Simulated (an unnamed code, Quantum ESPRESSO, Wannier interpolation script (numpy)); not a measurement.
# Turning the moments of 1 ML V on Pt(001), 1 substrate layers

Aim: see how the Hall vector of 1 ML V on Pt(001), 1 substrate layers follows the direction of the moments.

Calculated with the unnamed code; PBE, plane waves, spinors with spin–orbit coupling; Wannier interpolation.

### Step 1. Starting point

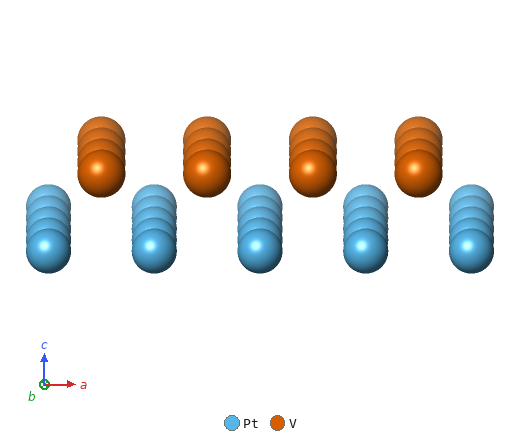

The cell as given, nearly edge on (platinum blue, vanadium orange). 4×4×1 cells are drawn. Some periodic images of atoms are drawn too.

The cell holds 2 atoms: 1 Pt and 1 V. Cell: a = 2.773 Å, b = 2.773 Å, c = 15.894 Å, α = 90.0°, β = 90.0°, γ = 90.0°. pseudomorphic film on a typed substrate lattice, hard-sphere layer spacings, unrelaxed, 14 A of vacuum. Vacuum lies along c.

 

### Step 2. Self-consistent run, the unnamed code

Without spin–orbit coupling the anomalous Hall conductivity of a collinear magnet vanishes, so the run uses two-component states. It also sets the energy scale for the windows of the Wannier step. With the coupling on, the direction of the moments lowers the symmetry and decides which components may be finite. A path through the zone is solved too, as a test for the model.

Starting order: parallel moments, majority spin along (0.00, 0.00, 1.00).

input.yaml

```yaml
crystal:
  lattice:
    - [2.773131, 0.0, 0.0]
    - [0.0, 2.773131, 0.0]
    - [0.0, 0.0, 15.894474]
  atoms:
    - { symbol: Pt, position: [0.0, 0.0, 0.440405], spin: 0.6, spin_axis: [0.0, 0.0, 1.0] }
    - { symbol: V, position: [0.5, 0.5, 0.559595], spin: 1.5, spin_axis: [0.0, 0.0, 1.0] }
kpoints:
  mp_grid: { grid: [8, 8, 1] }
  band_path:
    path: [[0.0, 0.0, 0.0], [0.0, 0.5, 0.0], [0.5, 0.5, 0.0], [0.0, 0.0, 0.0]]
    npoints: 15
scf:
  occupations: { method: fermi_dirac, width: 0.05 }
  n_extra_bands: 23
  max_iter: 120
hamiltonian:
  xc: pbe
  pseudopotentials: { kind: nc_fr }
magnetization:
  noncollinear: true
  spin_orbit: true
basis:
  ecutwfc: 910.0
output:
  write_bands: true
  eigenvalues: true
checkpoint:
  write: ck
```

The run is started by

```
> dft run input.yaml --threads 2 --pin off --max-ram 6144MiB --backend cpu --events-out ev --progress --plain --runs-dir out
```

Numbers of over 12 decimals in the logs are rounded to 6 here.

Log:

```text
Warning: basis.ecutwfc = 910 eV is below the records' recommended 1142.878222 eV, and the density's cutoff is lower with it unless basis.ecutrho_ratio is high enough to keep the records' density cutoff: compare with a run at a higher cutoff
scf.n_extra_bands = 23 over 31 filled bands (N_el = 31.0): the run solves 54 bands
Engine: dft, aarch64-unknown-linux-gnu
Pseudopotentials: kind: nc_fr
[...]
k-point 0: bands = [... 27 lower, -0.0431, 0.1167, 0.6643, 0.6745, 1.0028, 1.0242, 1.8551, 2.2654, ... 19 higher]
  k-point 1: bands = [... 27 lower, 0.1627, 0.5173, 0.6296, 0.6875, 0.8349, 0.9734, 1.6423, 1.8892, ... 19 higher]
  k-point 2: bands = [... 27 lower, 0.0691, 0.2363, 0.2859, 0.8408, 1.0431, 1.2916, 1.8309, 1.9123, ... 19 higher]
  k-point 14: bands = [... 27 lower, 1.5125, 1.8394, 1.8610, 2.0184, 2.2224, 2.3853, 3.2582, 3.5050, ... 19 higher]
[key lines of the parts left out:]
SCF converged after 26 iterations
Magnetization: |M| = 1.3895 μB,  M = (+0.0000, -0.0000, +1.3895) μB
Free energy (F): -5566.210966 eV
Fermi energy:    1.328167 eV
```

The job ended after 2.6 min (2 threads of Arm Neoverse V1, shared host; peak memory 1.2 GiB).

Read from the output:

```yaml
fermi_energy: 1.328 eV
magnetization: 1.390 μB
```

The run ends ferromagnetic; some typed moments changed sign, turned or fell under 0.15 μB.

The cutoff lies under the one recommended for these potentials, to save time; total energies need not be converged at it.

### Step 3. The Wannier set

Hall sums need up to millions of k-points, far too many to solve directly. Wannier functions carry the Hamiltonian from a coarse mesh to any point. States in the frozen window are kept exactly on the mesh, and the wide outer window gives the s and p orbitals states to project on.

Trial orbitals: Pt 6s, Pt 6p, Pt 5d, V 4s, V 4p and V 3d (36 spinor functions). The windows are counted from the Fermi energy of the run before: outer to 38.0 eV above it, frozen to 3.0 eV.

input.yaml, the sections that differ from step 2:

```yaml
kpoints:
  mp_grid: { grid: [8, 8, 1] }
checkpoint:
  read: ck
  post_process_only: true
output:
  wannier:
    kmesh: [5, 5, 1]
    projections:
      - { species: Pt, l: s, shell: 6 }
      - { species: Pt, l: p, shell: 6 }
      - { species: Pt, l: d, shell: 5 }
      - { species: V, l: s, shell: 4 }
      - { species: V, l: p, shell: 4 }
      - { species: V, l: d, shell: 3 }
    seedname: w
    disentanglement:
      window: [-6.08, 39.33]
      frozen_window: [-6.08, 4.33]
      conv_tol: 1.0e-07
      mix: 1.0
    minimise: true
    conv_tol: 1.0e-05
    max_iter: 1500
    write_tb: true
    ahc: { kmesh: [15, 15, 1], sigma_tolerance_s_per_cm: 25.0 }
# crystal, scf, hamiltonian, magnetization, basis: as in step 2
```

Log:

```text
[...]
Pt: the file doesn't list 6p, so it is added from the neutral free atom
V: the file doesn't list 4p, so it is added from the neutral free atom
[...]
Crystal: 2 atoms, lattice volume = 122.233 Å³
Basis set: ecut = 910 eV, 7623 PW (Γ)
Bands: 54, of which v1, the nominal top of the filled ones, is band 31 counted from 1 (30 counted from 0)
Symmetry: 4 space group operations + 4 with time reversal
[...]
WARN: <dir> 94 periodic images of 94 elements of H(R) lie 4.88e-4 to 1.95e-3 Å beyond their element's nearest image, near the 9.77e-4 Å window within which an element is shared among its images; whether they share it moves the interpolated H(k) by 8.0e-3 eV (Frobenius norm, root mean square over the Brillouin zone); at the model's own mesh points H(k) does not change
[key lines of the parts left out:]
Magnetization: |M| = 1.3895 μB,  M = (+0.0000, -0.0000, +1.3895) μB
Free energy (F): -5566.210966 eV
Fermi energy:    1.328167 eV
```

It took 8.3 min on 2 threads; peak memory 2.1 GiB.

This step gave:

```yaml
gauge_invariant_spread: 29.56 Å²
total_spread: 34.49 Å²
line_searches_of_the_spread: 102
subspace_iterations: 1433
mean_miss_of_frozen_states_between_mesh_points: 0.01169 eV
```

### Step 4. Berry-phase sums

The Berry curvature peaks sharply where spin–orbit coupling splits states near the Fermi energy, so the sum is repeated on finer meshes, and a temperature smooths the occupation step.

A script picks the subspace from the projections, lowers the spread by a short descent, and takes spin and orbital operators from the orthonormalised projections. Pairs of states closer than 0.02 eV are damped in the spin and orbital sums (the key broadening serves the optics alone). Meshes are rounded to multiples of the Wannier mesh, and the results are averaged over the point group, which imposes its zeros and equalities. The tops of the windows are set anew from the energies on the Wannier mesh. The cell holds 15.9 Å along the normal, vacuum included. Logs give S/cm of that cell; tables and results give the sheet's conductance, and components with a current or field along the normal have no meaning. The axis is that of the majority spin, which the programs print as a positive magnetization.

berry.in

```
seed = w
model = projections
fermi_energy = 1.32817
temperature = 100
threads = 2
electrons = 15
moments = -0.000 -0.000 -0.019  0.000 -0.000 1.107
meshes = 60 60 1  125 125 1  190 190 1
reduce_mesh = true
outer_window = -6.08 39.29
frozen_window = -6.08 4.33
subspace_iterations = 15
spread_steps = 150
start = atomic
broadening = 0.2
plane = -0.5 -0.5 -0.0  1 0 0  0 1 0
plane_points = 61
node_window = 0.2
node_mesh = 14
tight_binding_limit = true
bands_file = bands.tsv
path = 0 0 0  0 0.5 0  0.5 0.5 0  0 0 0
check_window = 1.5
```

The run is started by

```
> python berry.py berry.in
```

Log:

```text
Wannier interpolation of Berry-phase quantities

 bands 173, functions 36, k-points 25 (5 5 1), neighbours 6
 states in the outer window: 136 to 156; frozen: 22 to 26
 subspace: Omega_I = 30.2891 A^2 after 15 iterations; least singular value of the projections 8.08e-02; spread descent 55 steps; share on the trial orbitals 0.9592
 total spread 41.8619 A^2
   n      centre (A)                     spread (A^2)
   1    0.0000    0.0000    7.6428     1.2654
   2    0.0000    0.0000    7.6502     1.2697
   3    0.0000    0.0000    5.8290     1.2679
   4    0.0000    0.0000    5.8299     1.3003
   5    0.0000    0.0000    6.5721     1.5272
   6    0.0000    0.0000    6.5740     1.5280
[...]
sums are averaged over 8 operations of the point group (4 with time reversal)
 Fermi level of the model for 15 electrons at 100 K: 1.3668 eV (+39 meV from the typed one)

 bands on the path within 1.5 eV of the Fermi level: miss against the run's own, r.m.s. 12.3 meV, largest 51 meV (926 levels)
 model ready after 9 s

 anomalous Hall conductivity at the Fermi level (S/cm)
   mesh            T = 0: yz          zx          xy    |  T: yz          zx          xy       seconds   points summed
   60   60    1          0.0         0.0       327.6  |         0.0         0.0       203.6       5.1      3600
  125  125    1          0.0         0.0       271.5  |         0.0         0.0       214.4       3.4      2275
  190  190    1          0.0         0.0       267.8  |         0.0         0.0       191.2       7.5      5250
 mesh 60 60 1: spin Hall z:xy x:yz y:zx    -164.8      22.5     102.4; orbital     833.7    -226.5     449.8; Nernst   0.000   0.000  -1.609
 mesh 125 125 1: spin Hall z:xy x:yz y:zx    -158.4      22.1      99.1; orbital     828.9    -226.5     416.3; Nernst   0.000   0.000  -1.933
 mesh 190 190 1: spin Hall z:xy x:yz y:zx    -157.8      22.1      99.7; orbital     831.2    -226.3     418.4; Nernst   0.000   0.000  -2.227
 without the off-diagonal position elements, mesh 125 125 1, at T:         0.0         0.0       211.7
 largest part removed by the averaging on the shifted mesh 60 60 1 (noise of model and mesh): ahc 3, shc 54, ohc 256

 at the Fermi level, T = 100 K: states below 15.000, density of states 4.294 /eV a cell
 anomalous Nernst conductivity yz zx xy (A/(m K)):     0.000     0.000    -2.227
 plasma energies xx yy zz (eV):    2.616    2.616    0.000
 spin moment of the model (muB):    0.000    0.000    1.371
 orbital moment about the atoms (muB):   0.0000   0.0000  -0.0774
 spin Hall conductivity ((hbar/e) S/cm); rows current, columns field
   x         0.0        0.0        0.0
             0.0        0.0       22.1
             0.0      -99.7        0.0
   y         0.0        0.0      -22.1
             0.0        0.0        0.0
            99.7        0.0        0.0
   z         0.0     -157.8        0.0
           157.8        0.0        0.0
             0.0        0.0        0.0
 orbital (atom-centred) Hall conductivity ((hbar/e) S/cm); rows current, columns field
   x         0.0        0.0        0.0
             0.0        0.0     -226.3
             0.0     -418.4        0.0
   y         0.0        0.0      226.3
             0.0        0.0        0.0
           418.4        0.0        0.0
   z         0.0      831.2        0.0
          -831.2        0.0        0.0
             0.0        0.0        0.0
 Berry curvature dipole D_ab:   0.0000   0.0021   0.0000  -0.0021   0.0000   0.0000   0.0000   0.0000   0.0000

[...]
curvature map on 61 x 61 points: largest |Omega| x y z (A^2)       47.7       47.7      390.7

 touching points of neighbouring bands within 0.2 eV: 0 found (1 s; the search isn't exhaustive)
    k (fractional)              lower band  E-EF (eV)  Chern number

 done after 32 s
```

It took 32 s on 2 threads; peak memory 0.38 GiB.

Counting electrons on the dense mesh moves the Fermi energy by +39 meV from the typed one; the mesh and smearing of the self-consistent run and the miss of the model all enter. All sums of the script use the moved value.

The model follows the run's bands within 1.5 eV of the Fermi energy to 12 meV r.m.s. and 51 meV at worst, inside the 50 and 400 meV that were set as limits.

On the meshes from coarse to fine the Hall conductance at 100 K reads 0.835, 0.879 and 0.785 e²/h. The last step changes it by about 12 %, so the sum is not converged.

On the meshes from coarse to fine the spin Hall component z:xy at 100 K reads -0.676, -0.650 and -0.647 (hbar/e) e²/h. The last step changes it by under 1 %, so at the Fermi energy the sum has settled for this model.

T = 100 K, mesh [190, 190, 1]. The anomalous Hall conductivity, xy by shift of the Fermi energy, zero at the neutral filling:

```tsv
shift of the Fermi energy (eV)	anomalous Hall conductivity, xy (e²/h)
-1.4	1.69
-1.2	-0.414
-1.0	-0.181
-0.8	3.42
-0.6	-1.03
-0.4	-0.222
-0.2	0.098
0.0	0.784
0.2	0.112
0.4	0.3
0.6	-0.541
0.8	-3.77
1.0	-3.57
1.2	-1.71
1.4	-0.779
```

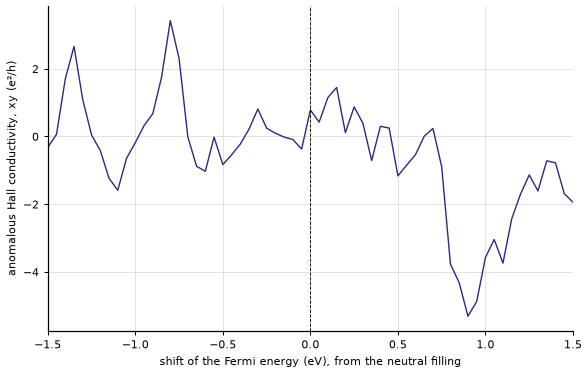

Anomalous Hall conductivity, xy, plotted against shift of the Fermi energy.

T = 100 K, mesh [190, 190, 1]. The spin Hall conductivity, z:xy by shift of the Fermi energy, zero at the neutral filling:

```tsv
shift of the Fermi energy (eV)	spin Hall conductivity, z:xy ((hbar/e) e²/h)
-1.4	-1.53
-1.2	-0.253
-1.0	-0.011
-0.8	-0.238
-0.6	-0.375
-0.4	0.173
-0.2	0.154
0.0	-0.647
0.2	0.668
0.4	0.636
0.6	0.440
0.8	-0.311
1.0	1.75
1.2	0.786
1.4	0.115
```

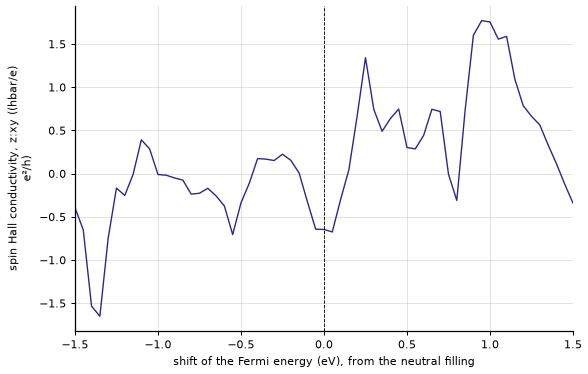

Spin Hall conductivity, z:xy, plotted against shift of the Fermi energy.

### Step 5. The state with spin–orbit coupling, the unnamed code

The moments are set along another axis, and the chain is run anew.

Starting order: parallel moments, majority spin along (1.00, 0.00, 0.00).

input.yaml, the sections that differ from step 3:

```yaml
crystal:
  lattice:
    - [2.773131, 0.0, 0.0]
    - [0.0, 2.773131, 0.0]
    - [0.0, 0.0, 15.894474]
  atoms:
    - { symbol: Pt, position: [0.0, 0.0, 0.440405], spin: 0.6, spin_axis: [1.0, 0.0, 0.0] }
    - { symbol: V, position: [0.5, 0.5, 0.559595], spin: 1.5, spin_axis: [1.0, 0.0, 0.0] }
kpoints:
  mp_grid: { grid: [8, 8, 1] }
  band_path:
    path: [[0.0, 0.0, 0.0], [0.0, 0.5, 0.0], [0.5, 0.5, 0.0], [0.0, 0.0, 0.0]]
    npoints: 15
output:
  write_bands: true
  eigenvalues: true
checkpoint:
  write: ck
# scf, hamiltonian, magnetization, basis: as in step 3
```

The run is started by

```
> dft run input.yaml --threads 2 --pin off --max-ram 6144MiB --backend cpu --events-out ev --progress --plain --runs-dir out
```

Log:

```text
[...]
Crystal: 2 atoms, lattice volume = 122.233 Å³
Basis set: ecut = 910 eV, 7623 PW (Γ)
Bands: 54, of which v1, the nominal top of the filled ones, is band 31 counted from 1 (30 counted from 0)
Symmetry: 2 space group operations + 2 with time reversal
[...]
k-points: 40 of 64
Projection manifold: j_resolved (fully-relativistic pseudo-atomic orbitals)
[...]
k-point 0: bands = [... 27 lower, -0.0514, 0.1343, 0.6612, 0.6893, 1.0014, 1.0296, 1.8609, 2.3233, ... 19 higher]
  k-point 1: bands = [... 27 lower, 0.1221, 0.5995, 0.6760, 0.6817, 0.8196, 1.0034, 1.7036, 1.8731, ... 19 higher]
  k-point 2: bands = [... 27 lower, 0.0948, 0.2489, 0.2738, 0.9204, 1.0669, 1.2962, 1.8728, 1.8769, ... 19 higher]
  k-point 39: bands = [... 27 lower, 0.6498, 1.0058, 1.1180, 1.4897, 1.5388, 1.8888, 1.9145, 2.2172, ... 19 higher]
[key lines of the parts left out:]
SCF converged after 25 iterations
Magnetization: |M| = 1.4126 μB,  M = (+1.4126, +0.0000, +0.0000) μB
Free energy (F): -5566.210139 eV
Fermi energy:    1.329207 eV
```

Run time: 5.3 min. Hardware: 2 threads; peak memory 1.5 GiB.

Numbers from this step:

```yaml
fermi_energy: 1.329 eV
magnetization: 1.413 μB
```

The run ends ferromagnetic; some typed moments changed sign, turned or fell under 0.15 μB.

(Part 1 of 2 ends here.)

[Logs and program files are shortened in this print: banners, set-up blocks, solver, clock and traceback lines can be left out without a mark of their own.]

[Logs are printed without paths, hosts, clocks, repeated set-up lines and the standing remarks that a program may print on its own settings, such as how far it seeks lower states.]

[Hosts, paths, dates, database ids (printed as entryN), source tags and the programs' standing remarks are cut or masked in the printed files.]

[Where a cell is said to come from a database of computed structures, the database is the Materials Project.]

[Lattice constants of own cells that a recipe calls measured were typed without a cited source.]

[This study's Quantum ESPRESSO runs used version 7.5.]
